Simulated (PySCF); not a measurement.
# CaCl (calcium monochloride): UCAM-B3LYP/cc-pVTZ

What is the vertical doublet–quartet gap of CaCl (calcium monochloride) at UCAM-B3LYP/cc-pVTZ? Input form: a Python script.

The calculation is run with PySCF 2.14.0.

11 further runs of the same task are left out: 7 that didn't finish, 4 set aside as unsound or not needed.

### 1 Starting point

The species is CaCl (2 atoms), meant as a doublet with charge 0. As SMILES, `[Cl][Ca]`. The shape is that of a PBE0-D4/def2-TZVP optimisation.

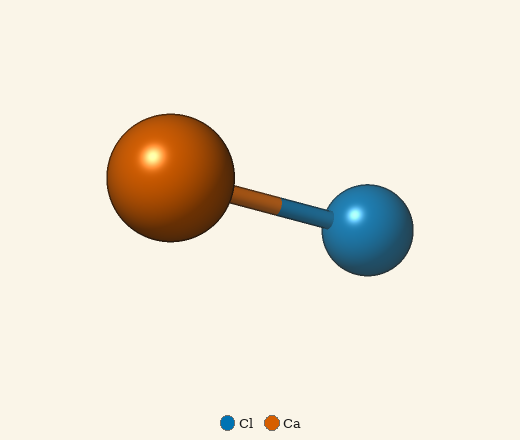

The structure, seen from a chosen angle (chlorine blue, calcium orange).

### 2 The energy at UCAM-B3LYP/cc-pVTZ

Input file job.py:

```python
from pyscf import gto, dft

mol = gto.Mole()
mol.atom = [
    ('Cl', (-0.000000, 0.000000, -0.032760)),
    ('Ca', (0.000000, -0.000000, 2.397140)),
]
mol.verbose = 4
mol.basis = 'cc-pvtz'
mol.max_memory = 1860
mol.spin = 1
mol.build()

ks = dft.UKS(mol)
ks.xc = 'cam-b3lyp'
ks.conv_tol = 1e-10
ks.grids.level = 5
ks.kernel()
if not ks.converged:
    ks = ks.newton().run(ks.mo_coeff, ks.mo_occ)

e_final = ks.e_tot
print('E(%s) = %.9f' % ('CAM-B3LYP', e_final))
```

On the command line:

```sh
$ OMP_NUM_THREADS=1 python job.py
```

The program printed:

```text
PySCF version 2.14.0

[INPUT] num. atoms = 2
[INPUT] num. electrons = 37
[INPUT] charge = 0
[INPUT] spin (= nelec alpha-beta = 2S) = 1
[INPUT] symmetry False subgroup None
[INPUT] Mole.unit = angstrom
[INPUT] Symbol           X                Y                Z      unit          X                Y                Z       unit  Magmom
[INPUT]  1 Cl     0.000000000000   0.000000000000  -0.032760000000 AA    0.000000000000   0.000000000000  -0.061907427841 Bohr   0.0
[INPUT]  2 Ca     0.000000000000   0.000000000000   2.397140000000 AA    0.000000000000   0.000000000000   4.529938082240 Bohr   0.0

nuclear repulsion = 74.0443029395449
number of shells = 19
number of NR pGTOs = 158
number of NR cGTOs = 77
basis = cc-pvtz
ecp = {}

[... 34 lines left out ...]
WARN: HOMO -0.158475904036584 >= LUMO -0.158475904036586
[... 50 lines left out ...]
converged SCF energy = -1137.9269947851  <S^2> = 0.75018575  2S+1 = 2.0001857
E(CAM-B3LYP) = -1137.926994785
```

Wall time 35 s (1 thread of Intel Xeon Platinum 8175M at 2.50GHz (Skylake/Cascade Lake), shared host); peak memory 0.37 GiB.

### 3 The quartet, same level

Input file input.py:

```python
from pyscf import gto, dft

molecule = gto.Mole()
molecule.atom = '''
Cl     0.000000     0.000000    -0.032760
Ca     0.000000     0.000000     2.397140
'''
molecule.verbose = 3
molecule.basis = 'cc-pvtz'
molecule.spin = 3
molecule.max_memory = 1860
molecule.build()

calc0 = dft.UKS(molecule, xc='cam-b3lyp')
calc0.conv_tol = 1e-10
calc0.grids.level = 5
calc0.kernel()
if not calc0.converged:
    calc0 = calc0.newton().run(calc0.mo_coeff, calc0.mo_occ)

etot = calc0.e_tot
print(f'total energy: {etot:.8f} hartree')
```

On the command line:

```sh
$ OMP_NUM_THREADS=1 python input.py
```

The program printed:

```text
WARN: HOMO -0.00659932303309581 >= LUMO -0.434239085948175

WARN: HOMO -0.122273552403176 >= LUMO -0.334647413010556

WARN: HOMO -0.12088118905702 >= LUMO -0.290232387962044

WARN: HOMO -0.120026233225703 >= LUMO -0.28291404184755

WARN: HOMO -0.11998051115782 >= LUMO -0.281445067503444

WARN: HOMO -0.119790516733044 >= LUMO -0.280799552945951

WARN: HOMO -0.119737437789121 >= LUMO -0.280291153644328

WARN: HOMO -0.119768465818319 >= LUMO -0.28026473487353

WARN: HOMO -0.119763265041605 >= LUMO -0.280232866415587

WARN: HOMO -0.1197851867689 >= LUMO -0.28014916519273

WARN: HOMO -0.119830918428336 >= LUMO -0.279960695243615

WARN: HOMO -0.119846953659424 >= LUMO -0.279762056680941

WARN: HOMO -0.11980769136903 >= LUMO -0.279711163260734

WARN: HOMO -0.119816310031095 >= LUMO -0.279709588558108

WARN: HOMO -0.119815670946974 >= LUMO -0.279697265249743

WARN: HOMO -0.119816539947002 >= LUMO -0.279686406363536

WARN: HOMO -0.11982307061874 >= LUMO -0.279697120297898

WARN: HOMO -0.119839241843207 >= LUMO -0.279710968705146

WARN: HOMO -0.119827321139409 >= LUMO -0.27971223894178

WARN: HOMO -0.119822149767834 >= LUMO -0.279720801834868

WARN: HOMO -0.119812674916948 >= LUMO -0.279727715696949

WARN: HOMO -0.11981774564499 >= LUMO -0.27973061842048

WARN: HOMO -0.119817729695592 >= LUMO -0.279738008583379

WARN: HOMO -0.119814548385677 >= LUMO -0.279747006676557

WARN: HOMO -0.119815559763877 >= LUMO -0.279755047845256

WARN: HOMO -0.119815036326444 >= LUMO -0.279757998830257

WARN: HOMO -0.119815269340057 >= LUMO -0.279758728767645

WARN: HOMO -0.119815137745335 >= LUMO -0.279758839364419

converged SCF energy = -1137.68311432659  <S^2> = 3.7532555  2S+1 = 4.0016274
total energy: -1137.68311433 hartree
```

Run time: 87 s. Hardware: 1 thread of Intel Xeon Platinum 8175M at 2.50GHz (Skylake/Cascade Lake), shared host; peak memory 0.37 GiB.

### 4 What came out

Level: UCAM-B3LYP/cc-pVTZ.

```
                                        quantity           value
                           doublet: total energy  -1137.92699 Eh
                          doublet: dipole moment          4.15 D
     doublet: HOMO energy (highest over α and β)        -5.33 eV
      doublet: LUMO energy (lowest over α and β)        -1.77 eV
                                   doublet: ⟨S²⟩           0.750
                           quartet: total energy  -1137.68311 Eh
                          quartet: dipole moment          3.50 D
     quartet: HOMO energy (highest over α and β)        -3.26 eV
                                   quartet: ⟨S²⟩           3.753
vertical energy of the quartet above the doublet        6.636 eV
```

At this shape the quartet lies 6.64 eV (640 kJ/mol) above the doublet.
